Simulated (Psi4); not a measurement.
Run report: C2H7NSi, excited-state calculation (part 1 of 2)

System: C2H7NSi.
Method: TDA (PBE)/cc-pVTZ, RKS (Psi4 1.11).

The geometry comes from this level: PBE0-D4/def2-TZVP.

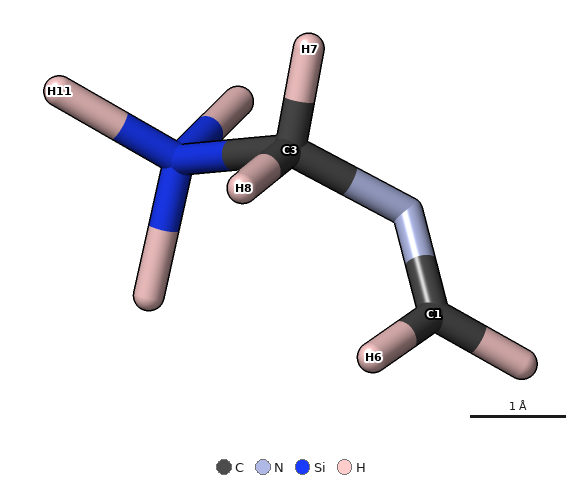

Fig. 1: The input geometry (stick view, seen at a tilt; atoms are numbered from 1 in the order of the input). Bond lengths as drawn: C–H 1.09 to 1.10 Å, C–N 1.26 to 1.44 Å, C–Si 1.89 Å and H–Si 1.48 to 1.49 Å.

The input (input.in)
```python
memory 1600 mb

molecule {
  C     -0.639400     1.869300     0.363900
  N     -0.998600     0.713100     0.018000
  C     -0.299000    -0.417000     0.562600
  Si     0.706300    -1.257400    -0.802700
  H     -1.145900     2.733500    -0.063200
  H      0.166900     2.059000     1.086600
  H     -1.029900    -1.151400     0.917900
  H      0.365200    -0.161700     1.404500
  H      1.729600    -0.311300    -1.319900
  H     -0.179800    -1.683000    -1.914500
  H      1.389900    -2.450100    -0.232400
  symmetry c1
}

set {
  basis                cc-pVTZ
  reference            rks
  puream               true
  scf_type             df
  dft_radial_points    15
  dft_spherical_points 26
  save_jk              true
}

from psi4.driver.procrouting.response.scf_response import tdscf_excitations
result, w = energy("pbe", return_wfn=True)
states = tdscf_excitations(w, states=4, tda=True)
print_variables()
```

Run as:
```bash
psi4 -i input.in -o input.out -n 1
```

The program's output
```
Psi4 1.11 release

   => Loading Basis Set <=

    Name: CC-PVTZ
    Role: ORBITAL
    Keyword: BASIS

         ---------------------------------------------------------
                                   SCF
                              RKS Reference
                        1 Threads,   1525 MiB Core
         ---------------------------------------------------------

  ==> Geometry <==

    Molecular point group: c1
    Full point group: C1

    Geometry (in Angstrom), charge = 0, multiplicity = 1:

       Center              X                  Y                   Z               Mass
    ------------   -----------------  -----------------  -----------------  -----------------
         C           -0.582194029229     1.988935425956     0.517374427885    12.000000000000
         N           -0.941394029229     0.832735425956     0.171474427885    14.003074004430
         C           -0.241794029229    -0.297364574044     0.716074427885    12.000000000000
         SI           0.763505970771    -1.137764574044    -0.649225572115    27.976926534650
         H           -1.088694029229     2.853135425956     0.090274427885     1.007825032230
         H            0.224105970771     2.178635425956     1.240074427885     1.007825032230
         H           -0.972694029229    -1.031764574044     1.071374427885     1.007825032230
         H            0.422405970771    -0.042064574044     1.557974427885     1.007825032230
         H            1.786805970771    -0.191664574044    -1.166425572115     1.007825032230
         H           -0.122594029229    -1.563364574044    -1.761025572115     1.007825032230
         H            1.447105970771    -2.330464574044    -0.078925572115     1.007825032230

  Running in c1 symmetry.

  Rotational constants: A =      0.57425  B =      0.09904  C =      0.09454 [cm^-1]
  Rotational constants: A =  17215.67150  B =   2969.10421  C =   2834.33753 [MHz]
  Nuclear repulsion =  156.461324267341780

  Charge       = 0
  Multiplicity = 1
  Electrons    = 40
  Nalpha       = 20
  Nbeta        = 20

  ==> Algorithm <==

  SCF Algorithm Type is DF.
  DIIS enabled.
  MOM disabled.
  Fractional occupation disabled.
  Guess Type is SAD.
  Energy threshold   = 1.00e-06
  Density threshold  = 1.00e-06
  Integral threshold = 1.00e-12

  ==> Primary Basis <==

  Basis Set: CC-PVTZ
    Blend: CC-PVTZ
    Number of shells: 84
    Number of basis functions: 222
    Number of Cartesian functions: 249
    Spherical Harmonics?: true
    Max angular momentum: 3

  ==> DFT Potential <==

   => LibXC <=

    Version 7.1.2

   => Composite Functional: PBE <=

    PBE GGA Exchange-Correlation Functional

    Deriv               =              1
    GGA                 =           TRUE
    Meta                =          FALSE

    Exchange Hybrid     =          FALSE
    MP2 Hybrid          =          FALSE

   => Exchange Functionals <=

    1.0000     XC_GGA_X_PBE

   => Correlation Functionals <=

    1.0000     XC_GGA_C_PBE

   => LibXC Density Thresholds  <==

    XC_GGA_C_PBE:  1.00E-12
    XC_GGA_X_PBE:  1.00E-15

   => Molecular Quadrature <=

    Radial Scheme          =       TREUTLER
    Pruning Scheme         =           NONE
    Nuclear Scheme         =       TREUTLER

    Blocking Scheme        =         OCTREE
    BS radius alpha        =              1
    Pruning alpha          =              1
    Radial Points          =             15
    Spherical Points       =             26
    Total Points           =           4207
    Total Blocks           =             59
    Max Points             =            185
    Max Functions          =            222
    Weights Tolerance      =       1.00E-15

   => Loading Basis Set <=

    Name: (CC-PVTZ AUX)
    Role: JKFIT
    Keyword: DF_BASIS_SCF

  ==> Integral Setup <==

  DFHelper Memory: AOs need 0.213 GiB; user supplied 1.094 GiB.
  SCF_SUBTYPE=INCORE selected. In-core MEM_DF algorithm will be used.
  Using in-core AOs.

  ==> MemDFJK: Density-Fitted J/K Matrices <==

    J tasked:                   Yes
    K tasked:                    No
    wK tasked:                   No
    Memory [MiB]:              1120
    Algorithm:                 Core
    Schwarz Cutoff:           1E-12
    Mask sparsity (%):       3.7700
    Fitting Condition:        1E-10

   => Auxiliary Basis Set <=

  Basis Set: (CC-PVTZ AUX)
    Blend: CC-PVTZ-JKFIT
    Number of shells: 182
    Number of basis functions: 568
    Number of Cartesian functions: 678
    Spherical Harmonics?: true
    Max angular momentum: 4

  Cached 100.0% of DFT collocation blocks in 0.023 [GiB].

  Minimum eigenvalue in the overlap matrix is 1.1220295136E-03.
  Reciprocal condition number of the overlap matrix is 1.5599322633E-04.
    Using symmetric orthogonalization.

  ==> Pre-Iterations <==

  SCF Guess: Superposition of Atomic Densities via on-the-fly atomic UHF (no occupation information).

   -------------------------
    Irrep   Nso     Nmo
   -------------------------
     A        222     222
   -------------------------
    Total     222     222
   -------------------------

  ==> Iterations <==

                           Total Energy        Delta E     RMS |[F,P]|

   @DF-RKS iter SAD:  -423.81830020493254   -4.23818e+02   0.00000e+00
   @DF-RKS iter   1:  -423.93043266125596   -1.12132e-01   4.17861e-03 ADIIS/DIIS
   @DF-RKS iter   2:  -422.76906808383399    1.16136e+00   7.46460e-03 ADIIS/DIIS
   @DF-RKS iter   3:  -424.25130428482788   -1.48224e+00   2.27837e-03 ADIIS/DIIS
   @DF-RKS iter   4:  -424.34570006983523   -9.43958e-02   1.05295e-03 ADIIS/DIIS
   @DF-RKS iter   5:  -424.36868878894285   -2.29887e-02   2.52892e-04 ADIIS/DIIS
   @DF-RKS iter   6:  -424.37045635227730   -1.76756e-03   7.74083e-05 DIIS
   @DF-RKS iter   7:  -424.37061642796817   -1.60076e-04   2.45909e-05 DIIS
   @DF-RKS iter   8:  -424.37063027119098   -1.38432e-05   5.71895e-06 DIIS
   @DF-RKS iter   9:  -424.37063108477315   -8.13582e-07   1.08085e-06 DIIS
   @DF-RKS iter  10:  -424.37063111704674   -3.22736e-08   2.61970e-07 DIIS
  Energy and wave function converged.

  ==> Post-Iterations <==

   Electrons on quadrature grid:
      Ntotal   =   40.0623129084 ; deviation = 6.231e-02

    Orbital Energies [Eh]
    ---------------------

    Doubly Occupied:

       1A    -65.412290     2A    -13.999462     3A     -9.928683
       4A     -9.921603     5A     -5.045393     6A     -3.458444
       7A     -3.457915     8A     -3.457502     9A     -0.851095
      10A     -0.652780    11A     -0.531828    12A     -0.476543
      13A     -0.434605    14A     -0.425698    15A     -0.371275
      16A     -0.331582    17A     -0.305734    18A     -0.300124
      19A     -0.256675    20A     -0.220308

    Virtual:

      21A     -0.056302    22A      0.001777    23A      0.022110
      24A      0.026318    25A      0.041935    26A      0.054864
      27A      0.066904    28A      0.068530    29A      0.091607
      30A      0.111794    31A      0.161291    32A      0.175518
      33A      0.179349    34A      0.201041    35A      0.213452
      36A      0.235974    37A      0.246486    38A      0.273554
      39A      0.290925    40A      0.295501    41A      0.303137
      42A      0.322092    43A      0.354298    44A      0.364058
      45A      0.374335    46A      0.390451    47A      0.420102
      48A      0.426931    49A      0.448676    50A      0.458422
      51A      0.474830    52A      0.513015    53A      0.522631
      54A      0.536362    55A      0.559054    56A      0.578883
      57A      0.601315    58A      0.613998    59A      0.629749
      60A      0.665065    61A      0.710910    62A      0.729121
      63A      0.750143    64A      0.762316    65A      0.787512
      66A      0.812634    67A      0.830833    68A      0.870509
      69A      0.879455    70A      0.889301    71A      0.917726
      72A      0.924292    73A      0.949037    74A      0.979489
      75A      0.984925    76A      1.000992    77A      1.029377
      78A      1.055279    79A      1.075602    80A      1.099346
      81A      1.118850    82A      1.164950    83A      1.169890
      84A      1.179630    85A      1.208022    86A      1.224170
      87A      1.238981    88A      1.259957    89A      1.273634
      90A      1.280315    91A      1.321481    92A      1.349931
      93A      1.360799    94A      1.391676    95A      1.398228
      96A      1.409937    97A      1.432825    98A      1.456356
      99A      1.501018   100A      1.514270   101A      1.544306
     102A      1.554472   103A      1.587120   104A      1.683226
     105A      1.694149   106A      1.838587   107A      1.901950
     108A      2.020050   109A      2.148802   110A      2.227520
     111A      2.247535   112A      2.261414   113A      2.281822
     114A      2.311065   115A      2.380572   116A      2.427778
     117A      2.469526   118A      2.511076   119A      2.528446
     120A      2.577367   121A      2.638283   122A      2.698793
     123A      2.704348   124A      2.730047   125A      2.750393
     126A      2.794805   127A      2.806706   128A      2.817684
     129A      2.857367   130A      2.873597   131A      2.881805
     132A      2.913158   133A      2.935207   134A      2.945764
     135A      2.971911   136A      3.003747   137A      3.057563
     138A      3.065202   139A      3.089964   140A      3.109417
     141A      3.131217   142A      3.150771   143A      3.160588
     144A      3.209977   145A      3.242040   146A      3.256364
     147A      3.274274   148A      3.297204   149A      3.300219
     150A      3.336931   151A      3.345804   152A      3.365422
     153A      3.376444   154A      3.415060   155A      3.454796
     156A      3.466318   157A      3.495095   158A      3.519185
     159A      3.542171   160A      3.563707   161A      3.577693
     162A      3.618403   163A      3.629865   164A      3.655355
     165A      3.688932   166A      3.700025   167A      3.733826
     168A      3.748764   169A      3.777141   170A      3.787360
     171A      3.808698   172A      3.815003   173A      3.825612
     174A      3.847301   175A      3.873926   176A      3.909203
     177A      3.939215   178A      3.988432   179A      4.004488
     180A      4.019107   181A      4.042266   182A      4.074841
     183A      4.082439   184A      4.118763   185A      4.124654
     186A      4.147169   187A      4.190103   188A      4.220091
     189A      4.277588   190A      4.362224   191A      4.439492
     192A      4.569134   193A      4.579839   194A      4.588996
     195A      4.593787   196A      4.665472   197A      4.711356
     198A      4.719039   199A      4.764109   200A      4.780984
```

The Psi4 run behind this (11 atoms in its input) needed 6.9 s on one thread of Intel Xeon Platinum 8488C (Sapphire Rapids). The host was shared, so the time is rough.
